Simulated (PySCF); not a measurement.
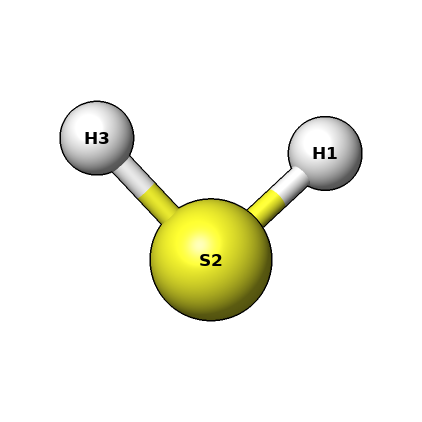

Computed geometry: PBE0-D4/def2-TZVP optimisation. No frequency run is at hand to confirm it as a minimum.

Give these bond angles: H1–S2–H3.

| angle | degrees |
| --- | --- |
| H1–S2–H3 | 92.3 |

Time and hardware: the PBE0-D4/def2-TZVP relaxation behind this (3 atoms in its input) needed 5.1 s (wall time) on 4 threads of Intel Xeon at 2.5 GHz. The host was shared with other jobs, which can slow a run.
